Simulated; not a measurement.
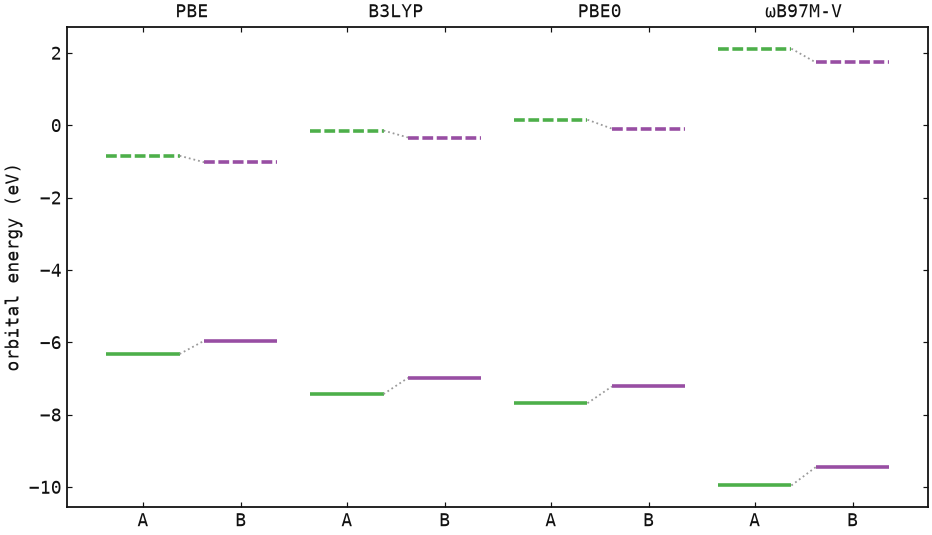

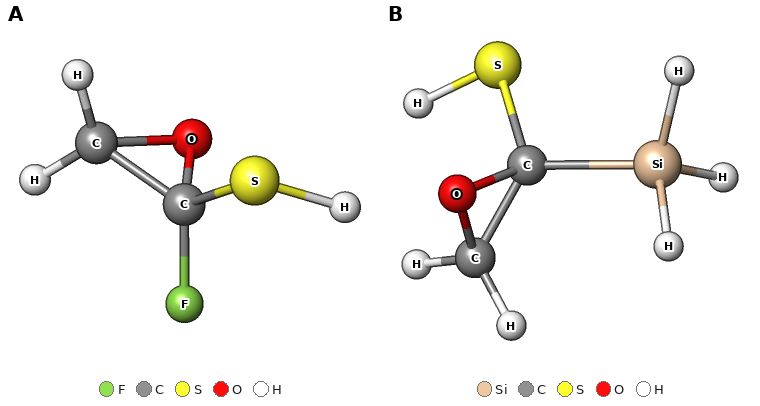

One change: A, C₂H₃FOS (SMILES F[C@]1(S)CO1), becomes B, C₂H₆OSSi (SMILES [SiH3][C@@]1(S)CO1). F on C is replaced by SiH₃. HOMO (solid) and LUMO (dashed) computed in def2-TZVPP at PBE0-D4/def2-TZVP geometries, both minima by their frequencies, gas phase. Empty levels above zero depend strongly on the basis.

What does the change do to HOMO and LUMO?

Answer. PBE: the HOMO rises by 0.37 eV, the LUMO falls by 0.18 eV, and the separation goes from 5.48 to 4.94 eV. B3LYP: the HOMO rises by 0.45 eV, the LUMO falls by 0.19 eV, and the separation goes from 7.28 to 6.64 eV. PBE0: the HOMO rises by 0.46 eV, the LUMO falls by 0.25 eV, and the separation goes from 7.84 to 7.13 eV. ωB97M-V: the HOMO rises by 0.51 eV, the LUMO falls by 0.38 eV, and the separation goes from 12.07 to 11.18 eV.

Do the functionals agree on the effect?

Answer. They agree on the direction for both levels; the HOMO shift lies between 0.37 and 0.51 eV and the LUMO shift between −0.38 and −0.18 eV, while the separations themselves differ by up to 6.6 eV between functionals.
